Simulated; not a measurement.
# Electrostatic potential of N/Na(110)

A slab of N/Na(110) between vacuum on both sides (PBE-D3(BJ), 5 × 5 k-points in the plane). The curve is the electrostatic potential energy of an electron, averaged over planes parallel to the surface; zero is the Fermi level.

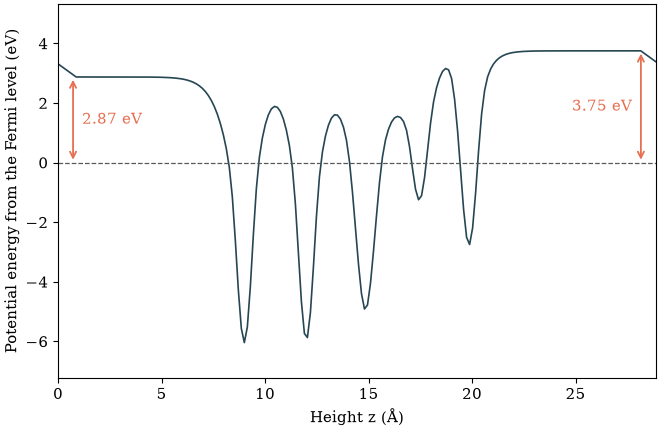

Away from the slab the potential is flat, and its height above the Fermi level is the work function: 3.75 eV on the upper face and 2.87 eV on the lower one. The difference of 0.88 eV is the step that the slab's dipole makes between its two sides. The kink at the cell's edge is the counter-step of the dipole correction. There is one N atom to 25.3 Å² of surface. N sits on the upper face alone, on top of metal atoms; whether it would rather sit elsewhere isn't told here. The lower face is bare. Near the atoms the curve depends on how their cores are smoothed; only its flat parts count here. With so few layers the work function can still change by about a tenth of an eV as the slab grows.

Unless a measurement is named, the values are calculated.

The run (relaxation of atoms and DOS, PBE-D3(BJ), Na8N, 18 atoms, k-mesh 5×5×1, cutoff 420 eV) took 7.7 min on 4 threads of Arm Neoverse V1, shared host.
